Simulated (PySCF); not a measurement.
# TeS (triplet): changing the method

Aim: see what other levels and later steps give for TeS (triplet).

Computed with PySCF 2.14.0. Level: method and basis as typed in the scripts.

2 further runs of the same task are left out: 1 for a known fault of the program, 1 that didn't finish.

## 1. The starting structure

TeS (triplet): 2 atoms, charge 0, spin multiplicity 3.

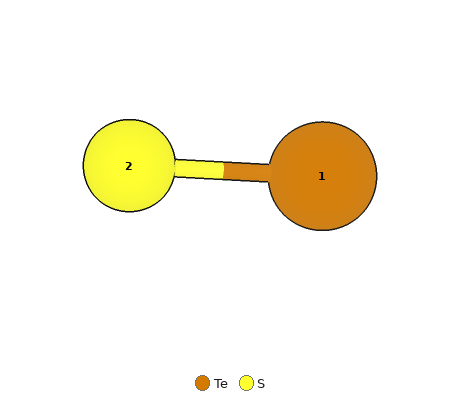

The starting geometry (tellurium orange, sulfur yellow); atoms are numbered from 1 in the order of the file.

## 2. The run that the others are compared with

File input.py:

```python
from pyscf import gto, dft

mol = gto.M(
    atom='Te 0 0 0; S 0 0 2.075',
    basis='def2-svp',
    ecp={'Te': 'def2-svp'},
    charge=0,
    spin=2,
    verbose=4,
)
mf = dft.UKS(mol, xc='pw91')
mf.kernel()
mf.dip_moment()
print('orbital energies (hartree):', [e[max(0, n-3):n+3].round(4) for e, n in zip(mf.mo_energy, mol.nelec)])
```

Run with:

```bash
$ OMP_NUM_THREADS=1 python input.py
```

The log of this run is left out.

It gives: E(SCF) = -666.149394 Eh, 11 cycles, ⟨S²⟩ = 2.002, μ = 1.30 D.

The bond length is a typed value, not an optimised one. The triplet is typed in the script; nothing here shows that it is the ground state.

## 3. NEVPT2 (ROHF)

Variant 1 changes step after the SCF: none → nevpt2; SCF type: UKS → ROHF; functional: pw91 → none (Hartree–Fock); active space: none → 10 electrons in 8 orbitals.

File input.py:

```python
from pyscf import gto, scf, mcscf, mrpt

mol = gto.M(
    atom='Te 0 0 0; S 0 0 2.075',
    basis='def2-svp',
    ecp={'Te': 'def2-svp'},
    charge=0,
    spin=2,
    verbose=4,
)
mf = scf.ROHF(mol)
mf.kernel()
mc = mcscf.CASSCF(mf, 8, 10)
mc.kernel()
mc.analyze()
mrpt.NEVPT(mc).kernel()
mf.dip_moment()
print('orbital energies (hartree):', mf.mo_energy[..., max(0, mol.nelec[1]-3):mol.nelec[0]+3].round(4))
```

Run with:

```bash
$ OMP_NUM_THREADS=1 python input.py
```

The program printed:

```text
[lines on the frontier levels of each cycle are left out]
PySCF version 2.14.0

[INPUT] verbose = 4
[INPUT] num. atoms = 2
[INPUT] num. electrons = 40
[INPUT] charge = 0
[INPUT] spin (= nelec alpha-beta = 2S) = 2
[INPUT] symmetry False subgroup None
[INPUT] Mole.unit = angstrom
[INPUT] Symbol           X                Y                Z      unit          X                Y                Z       unit  Magmom
[INPUT]  1 Te     0.000000000000   0.000000000000   0.000000000000 AA    0.000000000000   0.000000000000   0.000000000000 Bohr   0.0
[INPUT]  2 S      0.000000000000   0.000000000000   2.075000000000 AA    0.000000000000   0.000000000000   3.921181708473 Bohr   0.0

nuclear repulsion = 97.9296621654362
number of shells = 18
number of NR pGTOs = 97
number of NR cGTOs = 44
basis = def2-svp
ecp = {'Te': 'def2-svp'}

******** <class 'pyscf.scf.rohf.ROHF'> ********
method = ROHF
initial guess = minao
damping factor = 0
level_shift factor = 0
DIIS = <class 'pyscf.scf.diis.CDIIS'>
diis_start_cycle = 1
diis_space = 8
diis_damp = 0
SCF conv_tol = 1e-09
SCF conv_tol_grad = None
SCF max_cycles = 50
direct_scf = True
direct_scf_tol = 1e-13
num. doubly occ = 19  num. singly occ = 2
Set gradient conv threshold to 3.16228e-05
init E= -636.163118255652
cycle= 1 E= -663.164935122071  delta_E=  -27  |g|= 2.06  |ddm|= 5.03
cycle= 2 E= -663.518966604817  delta_E= -0.354  |g|= 1.56  |ddm|= 3.71
cycle= 3 E= -664.341108145067  delta_E= -0.822  |g|= 0.278  |ddm|= 1.83
cycle= 4 E= -664.375563707443  delta_E= -0.0345  |g|= 0.114  |ddm|= 0.409
cycle= 5 E= -664.381101137739  delta_E= -0.00554  |g|= 0.0237  |ddm|= 0.116
cycle= 6 E= -664.381597217456  delta_E= -0.000496  |g|= 0.0119  |ddm|= 0.0444
cycle= 7 E= -664.381734174961  delta_E= -0.000137  |g|= 0.00771  |ddm|= 0.0221
cycle= 8 E= -664.3818193033  delta_E= -8.51e-05  |g|= 0.0026  |ddm|= 0.0279
cycle= 9 E= -664.381828036112  delta_E= -8.73e-06  |g|= 0.000201  |ddm|= 0.0124
cycle= 10 E= -664.381828072926  delta_E= -3.68e-08  |g|= 4.74e-05  |ddm|= 0.000576
cycle= 11 E= -664.381828074612  delta_E= -1.69e-09  |g|= 9.28e-06  |ddm|= 0.000178
cycle= 12 E= -664.381828074775  delta_E= -1.62e-10  |g|= 7.11e-07  |ddm|= 5.15e-05
Extra cycle  E= -664.381828074775  delta_E= -1.14e-13  |g|= 3.71e-07  |ddm|= 1.31e-06
converged SCF energy = -664.381828074775

******** <class 'pyscf.mcscf.mc1step.CASSCF'> ********
CAS (6e+4e, 8o), ncore = 15, nvir = 21
max_cycle_macro = 50
max_cycle_micro = 4
conv_tol = 1e-07
conv_tol_grad = None
orbital rotation max_stepsize = 0.02
orbital rotation threshold for CI restart = 0.01
augmented hessian ah_max_cycle = 30
augmented hessian ah_conv_tol = 1e-12
augmented hessian ah_linear dependence = 1e-14
augmented hessian ah_level shift = 1e-08
augmented hessian ah_start_tol = 2.5
augmented hessian ah_start_cycle = 3
augmented hessian ah_grad_trust_region = 3
kf_trust_region = 3
kf_interval = 4
ci_response_space = 4
ci_grad_trust_region = 3
with_dep4 0
natorb = False
canonicalization = True
sorting_mo_energy = False
ao2mo_level = 2
internal_rotation = False
******** <class 'pyscf.fci.direct_spin1.FCISolver'> ********
max. cycles = 50
conv_tol = 1e-08
davidson only = False
linear dependence = 1e-12
level shift = 0.001
max iter space = 12
nroots = 1
pspace_size = 400
spin = None
CASCI E = -664.411545972725  S^2 = 2.0000000
Set conv_tol_grad to 0.000316228
macro iter   1 ( 21 JK    4 micro), CASSCF E = -664.423969406363  dE = -1.24234336e-02  S^2 = 2.0000000
               |grad[o]|=0.0387  |grad[c]|=0.0265  |ddm|=0.0348  |maxRot[o]|=0.269
macro iter   2 ( 21 JK    4 micro), CASSCF E = -664.427842664756  dE = -3.87325839e-03  S^2 = 2.0000000
               |grad[o]|=0.0171  |grad[c]|=0.011  |ddm|=0.0113  |maxRot[o]|=0.309
macro iter   3 ( 21 JK    4 micro), CASSCF E = -664.429514913682  dE = -1.67224893e-03  S^2 = 2.0000000
               |grad[o]|=0.00843  |grad[c]|=0.0063  |ddm|=0.00913  |maxRot[o]|=0.197
macro iter   4 ( 20 JK    4 micro), CASSCF E = -664.429720013090  dE = -2.05099408e-04  S^2 = 2.0000000
               |grad[o]|=0.00498  |grad[c]|=0.00576  |ddm|=0.00472  |maxRot[o]|=0.063
macro iter   5 ( 20 JK    4 micro), CASSCF E = -664.429780092394  dE = -6.00793040e-05  S^2 = 2.0000000
               |grad[o]|=0.00335  |grad[c]|=0.00545  |ddm|=0.00143  |maxRot[o]|= 0.02
macro iter   6 ( 21 JK    4 micro), CASSCF E = -664.429777810790  dE =  2.28160411e-06  S^2 = 2.0000000
               |grad[o]|=0.00284  |grad[c]|=0.00531  |ddm|=0.000914  |maxRot[o]|=0.00469
macro iter   7 ( 21 JK    4 micro), CASSCF E = -664.429896813096  dE = -1.19002306e-04  S^2 = 2.0000000
               |grad[o]|=0.00295  |grad[c]|=0.00179  |ddm|=0.000856  |maxRot[o]|=0.048
macro iter   8 ( 19 JK    4 micro), CASSCF E = -664.430007826900  dE = -1.11013803e-04  S^2 = 2.0000000
               |grad[o]|=0.00215  |grad[c]|=0.0027  |ddm|=0.000505  |maxRot[o]|=0.0657
macro iter   9 ( 14 JK    4 micro), CASSCF E = -664.430029523899  dE = -2.16969992e-05  S^2 = 2.0000000
               |grad[o]|=0.0011  |grad[c]|=0.00186  |ddm|=0.000707  |maxRot[o]|=0.0206
macro iter  10 ( 11 JK    4 micro), CASSCF E = -664.430045749734  dE = -1.62258350e-05  S^2 = 2.0000000
               |grad[o]|=0.000982  |grad[c]|=0.000876  |ddm|=0.000457  |maxRot[o]|=0.021
macro iter  11 (  4 JK    1 micro), CASSCF E = -664.430057724085  dE = -1.19743507e-05  S^2 = 2.0000000
               |grad[o]|=0.000661  |grad[c]|=0.00182  |ddm|=0.000298  |maxRot[o]|=0.0307
macro iter  12 (  6 JK    2 micro), CASSCF E = -664.430058737671  dE = -1.01358614e-06  S^2 = 2.0000000
               |grad[o]|=0.000165  |grad[c]|=0.000166  |ddm|=0.000211  |maxRot[o]|=0.00845
macro iter  13 (  3 JK    1 micro), CASSCF E = -664.430058779975  dE = -4.23045776e-08  S^2 = 2.0000000
               |grad[o]|=4.15e-05  |grad[c]|=0.000123  |ddm|=3.36e-05  |maxRot[o]|=0.00164
1-step CASSCF converged in  13 macro (202 JK  44 micro) steps
CASSCF canonicalization
Density matrix diagonal elements [1.99100716 1.96310025 1.96673452 1.96673452 1.031933   1.031933
 0.03677691 0.01178064]
CASSCF energy = -664.430058779975
CASCI E = -664.430058779975  E(CI) = -19.3727852736309  S^2 = 2.0000000
Natural occ [1.99166401 1.96925235 1.96925235 1.96287101 1.02941517 1.02941517
 0.03894056 0.00918938]
Natural orbital (expansion on meta-Lowdin AOs) in CAS space
               #1        #2        #3        #4        #5
0 Te 4s          0.00913   0.00000   0.00000  -0.00379  -0.00000
0 Te 5s         -0.25709  -0.00000  -0.00000   0.11988   0.00000
0 Te 6s         -0.01364  -0.00000  -0.00000   0.12822  -0.00000
0 Te 7s          0.03303   0.00000   0.00000  -0.04486   0.00000
0 Te 4px        -0.03291   0.00000   0.00000  -0.03443   0.00000
[... 236 lines left out ...]
pop of  1 S 3py           0.33048
pop of  1 S 3pz          -0.01366
pop of  1 S 4px           0.00427
pop of  1 S 4py           0.00427
pop of  1 S 4pz           0.00022
pop of  1 S 3dxy          0.00000
pop of  1 S 3dyz          0.00357
pop of  1 S 3dz^2         0.00251
pop of  1 S 3dxz          0.00357
pop of  1 S 3dx2-y2       0.00000
 ** Mulliken atomic charges  **
charge of    0Te =     22.67488
charge of    1S =     15.32512
spop of 0 Te 4s         0.00000
spop of 0 Te 5s         0.00238
spop of 0 Te 6s         0.00032
spop of 0 Te 7s        -0.00010
spop of 0 Te 4px       -0.00005
spop of 0 Te 4py        0.00694
spop of 0 Te 4pz        0.00694
spop of 0 Te 5px        0.00009
spop of 0 Te 5py        0.00158
spop of 0 Te 5pz        0.00158
spop of 0 Te 6px        0.00048
spop of 0 Te 6py        0.64256
spop of 0 Te 6pz        0.64256
spop of 0 Te 7px        0.00225
spop of 0 Te 7py        0.00016
spop of 0 Te 7pz        0.00016
spop of 0 Te 4dxy       0.00653
spop of 0 Te 4dyz       0.00040
spop of 0 Te 4dz^2      0.00653
spop of 0 Te 4dxz       0.00000
spop of 0 Te 4dx2-y2    0.00000
spop of 0 Te 5dxy       0.00185
spop of 0 Te 5dyz       0.00009
spop of 0 Te 5dz^2      0.00185
spop of 0 Te 5dxz       0.00000
spop of 0 Te 5dx2-y2   -0.00000
spop of 1 S 1s          0.00000
spop of 1 S 2s         -0.00000
spop of 1 S 3s          0.00903
spop of 1 S 4s          0.00008
spop of 1 S 2px         0.00002
spop of 1 S 2py         0.00002
spop of 1 S 2pz         0.00000
spop of 1 S 3px         0.33048
spop of 1 S 3py         0.33048
spop of 1 S 3pz        -0.01366
spop of 1 S 4px         0.00427
spop of 1 S 4py         0.00427
spop of 1 S 4pz         0.00022
spop of 1 S 3dxy        0.00000
spop of 1 S 3dyz        0.00357
spop of 1 S 3dz^2       0.00251
spop of 1 S 3dxz        0.00357
spop of 1 S 3dx2-y2     0.00000
Mulliken atomic spins:
spin of  0Te =      1.32512
spin of  1S =      0.67488

******** <class 'pyscf.mrpt.nevpt2.NEVPT'> ********
NEVPT2 (6e+4e, 8o), ncore = 15, nvir = 21
root = 0
Natural occ [1.99166401 1.96925235 1.96925235 1.96287101 1.02941517 1.02941517
 0.03894056 0.00918938]
Natural orbital (expansion on meta-Lowdin AOs) in CAS space
               #1        #2        #3        #4        #5
0 Te 4s          0.00913   0.00000   0.00000  -0.00379  -0.00000
0 Te 5s         -0.25709  -0.00000  -0.00000   0.11988   0.00000
0 Te 6s         -0.01364  -0.00000  -0.00000   0.12822  -0.00000
0 Te 7s          0.03303   0.00000   0.00000  -0.04486   0.00000
0 Te 4px        -0.03291   0.00000   0.00000  -0.03443   0.00000
0 Te 4py        -0.00000  -0.05271  -0.06070  -0.00000  -0.03075
0 Te 4pz        -0.00000   0.06070  -0.05271  -0.00000   0.07756
0 Te 5px        -0.06545  -0.00000  -0.00000   0.20894  -0.00000
0 Te 5py         0.00000   0.01188   0.01368   0.00000   0.01485
0 Te 5pz         0.00000  -0.01368   0.01188   0.00000  -0.03745
0 Te 6px        -0.03759  -0.00000  -0.00000   0.14945  -0.00000
0 Te 6py        -0.00000  -0.36635  -0.42188  -0.00000  -0.29778
0 Te 6pz        -0.00000   0.42188  -0.36635  -0.00000   0.75116
0 Te 7px         0.08042   0.00000   0.00000  -0.33817   0.00000
0 Te 7py        -0.00000  -0.02257  -0.02599  -0.00000  -0.00425
0 Te 7pz         0.00000  -0.02599   0.02257   0.00000  -0.01073
0 Te 4dxy        0.00000   0.06587  -0.05720  -0.00000  -0.07507
0 Te 4dyz        0.11094   0.00000   0.00000  -0.06051  -0.00000
0 Te 4dz^2      -0.00000   0.05720   0.06587   0.00000  -0.02976
0 Te 4dxz       -0.00000  -0.00000  -0.00000  -0.00000   0.00000
0 Te 4dx2-y2     0.00000  -0.00000   0.00000  -0.00000  -0.00000
0 Te 5dxy        0.00000  -0.02503   0.02173   0.00000   0.04033
0 Te 5dyz        0.00867   0.00000   0.00000  -0.01805   0.00000
0 Te 5dz^2      -0.00000  -0.02173  -0.02503  -0.00000   0.01599
0 Te 5dxz        0.00000  -0.00000  -0.00000  -0.00000   0.00000
0 Te 5dx2-y2     0.00000   0.00000  -0.00000   0.00000  -0.00000
1 S 1s           0.00019  -0.00000  -0.00000   0.00015  -0.00000
1 S 2s          -0.00467   0.00000   0.00000  -0.00364  -0.00000
1 S 3s          -0.94513   0.00000   0.00000  -0.00190   0.00000
1 S 4s          -0.03725  -0.00000  -0.00000   0.06860  -0.00000
1 S 2px          0.00000   0.00708   0.00815  -0.00000  -0.00142
1 S 2py         -0.00000   0.00815  -0.00708   0.00000  -0.00358
1 S 2pz          0.01070   0.00000   0.00000  -0.00675   0.00000
1 S 3px          0.00000   0.53180   0.61240   0.00000  -0.20921
1 S 3py         -0.00000   0.61240  -0.53180  -0.00000  -0.52773
1 S 3pz         -0.10521   0.00000   0.00000  -0.86939   0.00000
1 S 4px          0.00000   0.03996   0.04601   0.00000   0.02414
1 S 4py         -0.00000   0.04601  -0.03996  -0.00000   0.06090
1 S 4pz          0.02298   0.00000   0.00000  -0.05582   0.00000
1 S 3dxy        -0.00000   0.00000  -0.00000   0.00000  -0.00000
1 S 3dyz         0.00000  -0.07337   0.06372   0.00000  -0.05413
1 S 3dz^2       -0.02288  -0.00000  -0.00000   0.13385  -0.00000
1 S 3dxz        -0.00000  -0.06372  -0.07337  -0.00000  -0.02146
1 S 3dx2-y2      0.00000   0.00000   0.00000  -0.00000  -0.00000
               #6        #7        #8
0 Te 4s          0.00000   0.01058  -0.00556
0 Te 5s         -0.00000  -0.17026   0.03476
0 Te 6s          0.00000   0.10671   0.05008
0 Te 7s         -0.00000  -0.04810  -0.05956
0 Te 4px        -0.00000   0.08018  -0.07288
0 Te 4py        -0.07756   0.00000   0.00000
0 Te 4pz        -0.03075   0.00000   0.00000
0 Te 5px         0.00000   0.17665   0.03907
0 Te 5py         0.03745  -0.00000  -0.00000
0 Te 5pz         0.01485  -0.00000  -0.00000
0 Te 6px         0.00000   0.28879   0.04210
0 Te 6py        -0.75116   0.00000   0.00000
0 Te 6pz        -0.29778   0.00000   0.00000
0 Te 7px        -0.00000  -0.68759   0.17475
0 Te 7py        -0.01073  -0.00000   0.00000
0 Te 7pz         0.00425   0.00000  -0.00000
0 Te 4dxy        0.02976  -0.00000  -0.00000
0 Te 4dyz        0.00000   0.14289  -0.13729
0 Te 4dz^2      -0.07507   0.00000   0.00000
0 Te 4dxz        0.00000  -0.00000  -0.00000
0 Te 4dx2-y2     0.00000   0.00000  -0.00000
0 Te 5dxy       -0.01599  -0.00000   0.00000
0 Te 5dyz       -0.00000  -0.10202   0.24081
0 Te 5dz^2       0.04033   0.00000  -0.00000
0 Te 5dxz        0.00000  -0.00000   0.00000
0 Te 5dx2-y2     0.00000   0.00000  -0.00000
1 S 1s           0.00000  -0.00007   0.00012
1 S 2s           0.00000   0.00276  -0.00190
1 S 3s          -0.00000  -0.08907  -0.02774
1 S 4s           0.00000   0.11805  -0.22387
1 S 2px         -0.00358   0.00000   0.00000
1 S 2py          0.00142  -0.00000  -0.00000
1 S 2pz         -0.00000   0.00459  -0.00199
1 S 3px         -0.52773   0.00000  -0.00000
1 S 3py          0.20921  -0.00000   0.00000
1 S 3pz         -0.00000   0.40888   0.07271
1 S 4px          0.06090   0.00000   0.00000
1 S 4py         -0.02414  -0.00000  -0.00000
1 S 4pz         -0.00000  -0.28969   0.24144
1 S 3dxy         0.00000   0.00000   0.00000
1 S 3dyz         0.02146   0.00000   0.00000
1 S 3dz^2        0.00000   0.24405   0.87307
1 S 3dxz        -0.05413  -0.00000  -0.00000
1 S 3dx2-y2     -0.00000  -0.00000  -0.00000
<CAS-nat-orb|mo-hf>  16     15      -0.61322620
<CAS-nat-orb|mo-hf>  16     16       0.78809838
<CAS-nat-orb|mo-hf>  17     18       0.92193189
<CAS-nat-orb|mo-hf>  18     19       0.92193189
<CAS-nat-orb|mo-hf>  19     17       0.96499619
<CAS-nat-orb|mo-hf>  20     20       0.69345333
<CAS-nat-orb|mo-hf>  20     21       0.71832180
<CAS-nat-orb|mo-hf>  21     20       0.71832180
<CAS-nat-orb|mo-hf>  21     21      -0.69345333
<CAS-nat-orb|mo-hf>  22     22       0.84706652
<CAS-nat-orb|mo-hf>  23     23       0.41916223
<CAS-nat-orb|mo-hf>  23     32      -0.63688586
<CAS-nat-orb|mo-hf>  23     40       0.42568686
Sr    (-1)',   E = -0.05578939087058
Si    (+1)',   E = -0.00149713190351
Sijrs (0)  ,   E = -0.02377759110780
Sijr  (+1) ,   E = -0.00692573668401
Srsi  (-1) ,   E = -0.01810288868701
Srs   (-2) ,   E = -0.06702191565401
Sij   (+2) ,   E = -0.00100505879066
Sir   (0)' ,   E = -0.02166116893096
Nevpt2 Energy = -0.195780882628540
Dipole moment(X, Y, Z, Debye):  0.00000, -0.00000, -1.91273
orbital energies (hartree): [-0.4564 -0.4291 -0.4291 -0.1604 -0.1604  0.1346  0.3317  0.4441]
```

It took 5.3 s on 1 thread of Arm Neoverse V2, shared host.

Result: E(SCF) = -664.381828 Eh, 12 cycles, E(CAS) − E(SCF) = -0.04823 Eh, NEVPT2 = -0.19578 Eh, μ = 1.91 D (of the SCF density).

Natural occupations of the active orbitals: 1.99, 1.97, 1.97, 1.96, 1.03, 1.03, 0.04, 0.01. All lie within 0.1 of a whole number.

(Continued in part 2 of 2.)
